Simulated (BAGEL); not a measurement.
# C3H4FO− (SMILES C/C([O-])=C\F): HF/cc-pVDZ (density fitting with qzvpp-jkfit)

What is the energy change on altering one bond length of C3H4FO− at HF/cc-pVDZ (density fitting with qzvpp-jkfit)? 

The results are computed with BAGEL 1.2.2.

## 1. The molecule

C3H4FO− has 9 atoms, charge -1, and is taken as a singlet. As SMILES, `C/C([O-])=C\F`. Geometry: relaxed at GFN2-xTB.

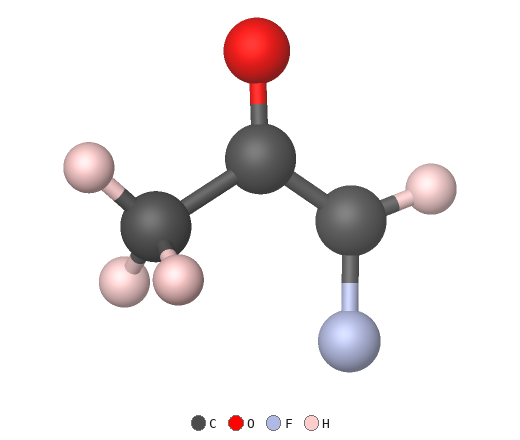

The structure, seen from a chosen angle (carbon dark grey, oxygen red, fluorine light blue, hydrogen pink).

## 2. A single-point energy at HF/cc-pVDZ (density fitting with qzvpp-jkfit)

File calc.json:

```json
{ "bagel": [

{
  "title": "molecule",
  "basis": "cc-pvdz.json",
  "df_basis": "qzvpp-jkfit",
  "angstrom": true,
  "geometry": [
    { "atom": "C", "xyz": [      -0.010330,      -0.822360,      -0.765880 ] },
    { "atom": "C", "xyz": [       0.501460,      -0.012510,       0.445050 ] },
    { "atom": "O", "xyz": [       1.549860,      -0.398710,       1.043670 ] },
    { "atom": "C", "xyz": [      -0.224780,       1.076820,       0.786950 ] },
    { "atom": "F", "xyz": [      -1.385140,       1.449610,       0.073730 ] },
    { "atom": "H", "xyz": [      -1.025060,      -1.178630,      -0.585270 ] },
    { "atom": "H", "xyz": [       0.645600,      -1.675650,      -0.931410 ] },
    { "atom": "H", "xyz": [      -0.022980,      -0.200420,      -1.661720 ] },
    { "atom": "H", "xyz": [      -0.028630,       1.761850,       1.594890 ] }
  ]
},

{
  "title": "hf",
  "charge": -1
},

{
  "title": "print",
  "file": "orbitals.molden",
  "orbitals": true
}

]}
```

The basis set cc-pVDZ is read from a file made from the Basis Set Exchange's data (not shown).

Command:

```bash
BAGEL_NUM_THREADS=1 BAGEL calc.json > calc.out
```

The log of the run:

```text
* using 1 threads per process

  ===============================================================
  ===============================================================

  *** Geometry ***

  { "atom" : "C", "xyz" : [     -0.019521,     -1.554035,     -1.447303 ] },
  { "atom" : "C", "xyz" : [      0.947622,     -0.023640,      0.841023 ] },
  { "atom" : "O", "xyz" : [      2.928811,     -0.753453,      1.972250 ] },
  { "atom" : "C", "xyz" : [     -0.424773,      2.034895,      1.487120 ] },
  { "atom" : "F", "xyz" : [     -2.617535,      2.739366,      0.139330 ] },
  { "atom" : "H", "xyz" : [     -1.937083,     -2.227288,     -1.106000 ] },
  { "atom" : "H", "xyz" : [      1.220007,     -3.166520,     -1.760110 ] },
  { "atom" : "H", "xyz" : [     -0.043426,     -0.378739,     -3.140196 ] },
  { "atom" : "H", "xyz" : [     -0.054103,      3.329414,      3.013905 ] },

  Number of auxiliary basis functions:      451

  Since a DF basis is specified, we compute 2- and 3-index integrals:
    o Being stored without compression. Storage requirement is 0.029 GB

  Number of basis functions:       90
  Number of electrons      :       39

    * METHOD: MOLECULE                             0.22

  *** RHF ***

  === Nuclear Repulsion ===
   164.4126459913

      * DIIS with orbital gradients will be used.

  === RHF iteration (cc-pvdz.json) ===
      0       -289.91313217          0.01621730           0.06
      1       -290.09921038          0.01103352           0.05
      2       -290.19430166          0.00200135           0.05
      3       -290.19773221          0.00087019           0.05
      4       -290.19833175          0.00017712           0.05
      5       -290.19838161          0.00008634           0.05
      6       -290.19839473          0.00004443           0.05
      7       -290.19839928          0.00001090           0.06
      8       -290.19839948          0.00000381           0.05
      9       -290.19839949          0.00000181           0.05
     10       -290.19839950          0.00000033           0.05
     11       -290.19839950          0.00000017           0.06
     12       -290.19839950          0.00000005           0.06
     13       -290.19839950          0.00000002           0.06
     14       -290.19839950          0.00000001           0.05
    * SCF iteration converged.

    * Permanent dipole moment:
           (    0.932757,    -0.003940,     0.846425) a.u.

    * METHOD: HF                                   0.96

    * METHOD: PRINT                                0.02

  ===============================================================
```

It took 1.3 s on 1 thread of Arm Neoverse V1, shared host; peak memory 0.12 GiB.

## 3. The distorted shape at the same level

File input.json:

```json
{ "bagel" : [

{
  "title" : "molecule",
  "basis" : "cc-pvdz.json",
  "df_basis" : "qzvpp-jkfit",
  "angstrom" : true,
  "geometry" : [
    { "atom" : "C", "xyz" : [      -0.324856,      -0.706498,      -0.945470 ] },
    { "atom" : "C", "xyz" : [       0.186934,       0.103352,       0.265460 ] },
    { "atom" : "O", "xyz" : [       1.549860,      -0.398710,       1.043670 ] },
    { "atom" : "C", "xyz" : [      -0.539306,       1.192682,       0.607360 ] },
    { "atom" : "F", "xyz" : [      -1.699666,       1.565472,      -0.105860 ] },
    { "atom" : "H", "xyz" : [      -1.339586,      -1.062768,      -0.764860 ] },
    { "atom" : "H", "xyz" : [       0.331074,      -1.559788,      -1.111000 ] },
    { "atom" : "H", "xyz" : [      -0.337506,      -0.084558,      -1.841310 ] },
    { "atom" : "H", "xyz" : [      -0.343156,       1.877712,       1.415300 ] }
  ]
},

{ "title" : "hf", "charge" : -1 },

{ "title" : "print", "file" : "orbitals.molden", "orbitals" : true }

]}
```

The basis set cc-pVDZ is read from a file made from the Basis Set Exchange's data (not shown).

Command:

```bash
BAGEL_NUM_THREADS=1 BAGEL input.json > input.out
```

The log of the run:

```text
* using 1 threads per process

  ===============================================================
  ===============================================================

  *** Geometry ***

  { "atom" : "C", "xyz" : [     -0.613889,     -1.335088,     -1.786679 ] },
  { "atom" : "C", "xyz" : [      0.353254,      0.195307,      0.501647 ] },
  { "atom" : "O", "xyz" : [      2.928811,     -0.753453,      1.972250 ] },
  { "atom" : "C", "xyz" : [     -1.019141,      2.253842,      1.147744 ] },
  { "atom" : "F", "xyz" : [     -3.211903,      2.958313,     -0.200046 ] },
  { "atom" : "H", "xyz" : [     -2.531451,     -2.008340,     -1.445376 ] },
  { "atom" : "H", "xyz" : [      0.625639,     -2.947572,     -2.099486 ] },
  { "atom" : "H", "xyz" : [     -0.637794,     -0.159791,     -3.479572 ] },
  { "atom" : "H", "xyz" : [     -0.648471,      3.548361,      2.674529 ] },

  Number of auxiliary basis functions:      451

  Since a DF basis is specified, we compute 2- and 3-index integrals:
    o Being stored without compression. Storage requirement is 0.029 GB

  Number of basis functions:       90
  Number of electrons      :       39

    * METHOD: MOLECULE                             0.22

  *** RHF ***

  === Nuclear Repulsion ===
   155.6656379947

      * DIIS with orbital gradients will be used.

  === RHF iteration (cc-pvdz.json) ===
      0       -289.76794973          0.01772074           0.06
      1       -289.88899018          0.01641662           0.06
      2       -290.10818396          0.00279123           0.06
      3       -290.11519253          0.00115487           0.06
      4       -290.11682663          0.00040135           0.06
      5       -290.11714024          0.00021374           0.06
      6       -290.11724337          0.00010320           0.06
      7       -290.11727244          0.00002346           0.06
      8       -290.11727289          0.00001498           0.06
      9       -290.11727315          0.00000398           0.06
     10       -290.11727319          0.00000168           0.06
     11       -290.11727320          0.00000089           0.06
     12       -290.11727320          0.00000037           0.06
     13       -290.11727320          0.00000021           0.06
     14       -290.11727320          0.00000009           0.06
     15       -290.11727320          0.00000004           0.06
     16       -290.11727320          0.00000002           0.06
     17       -290.11727320          0.00000001           0.06
    * SCF iteration converged.

    * Permanent dipole moment:
           (    1.635820,    -0.460521,     1.065516) a.u.

    * METHOD: HF                                   1.20

    * METHOD: PRINT                                0.02

  ===============================================================
```

It took 1.6 s on 1 thread of Arm Neoverse V1, shared host; peak memory 0.12 GiB.

## 4. Results

Level: HF/cc-pVDZ (density fitting with qzvpp-jkfit).

| quantity | value |
| --- | --- |
| first shape: total energy | -290.19840 Eh |
| first shape: HOMO energy | -1.79 eV |
| first shape: LUMO energy | 9.95 eV |
| first shape: HOMO–LUMO gap (to an unbound level, set by the basis) | 11.74 eV |
| distorted shape: total energy | -290.11727 Eh |
| distorted shape: HOMO energy | -2.90 eV |
| distorted shape: LUMO energy | 9.73 eV |
| distorted shape: HOMO–LUMO gap (to an unbound level, set by the basis) | 12.64 eV |
| energy change with the C2–O3 bond stretched from 1.268 to 1.648 Å | 2.208 eV |

In words: With the C2–O3 bond stretched from 1.268 to 1.648 Å the energy rises by 2.21 eV (213 kJ/mol). The first shape isn't relaxed at this level, so the change isn't measured from a minimum.
